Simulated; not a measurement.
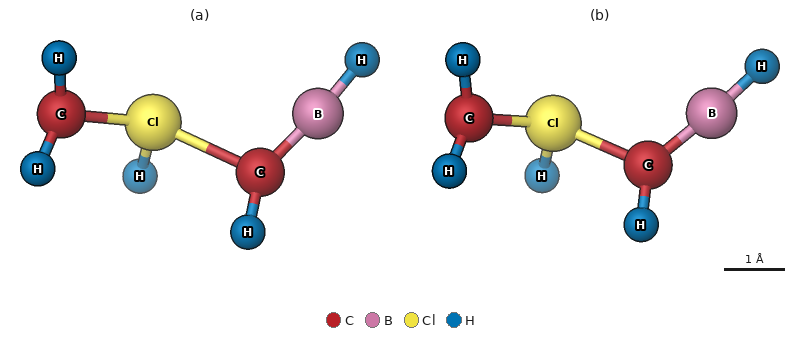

The structure of C₂H₅BCl (charge +1) before (left) and after (right) a relaxation, at one scale.

The picture is a ball-and-stick view, seen at a tilt.



All numbers below come from an electronic-structure code, RKS PBE0-D4/def2-TZVP. (force threshold 0.005 eV/Å; at most 200 steps)

Q: Summarise the run.

A: After 10 geometry steps the energy has fallen by 5.06 kcal/mol. The largest force component goes from 0.66 to 0.0049 eV/Å. The largest move after the best rigid fit is that of a C atom, 0.24 Å. By element the largest moves are C 0.24 Å, H 0.23 Å, B 0.11 Å, Cl 0.05 Å. Some distances before and after: C–Cl 2.066 → 1.835 Å, C–Cl 1.710 → 1.629 Å, C–H 1.104 → 1.083 Å, B–H 1.193 → 1.173 Å. Bond angles that change, for instance: B–C–H 145.0° → 133.9°, B–C–Cl 107.4° → 114.4°, C–Cl–C 136.4° → 129.9°.

Cost: the PBE0-D4/def2-TZVP run behind this (9 atoms in its input) took 29 s (wall time) on 2 threads of AMD EPYC 7B13. The host was shared with other jobs. The program was a development build.
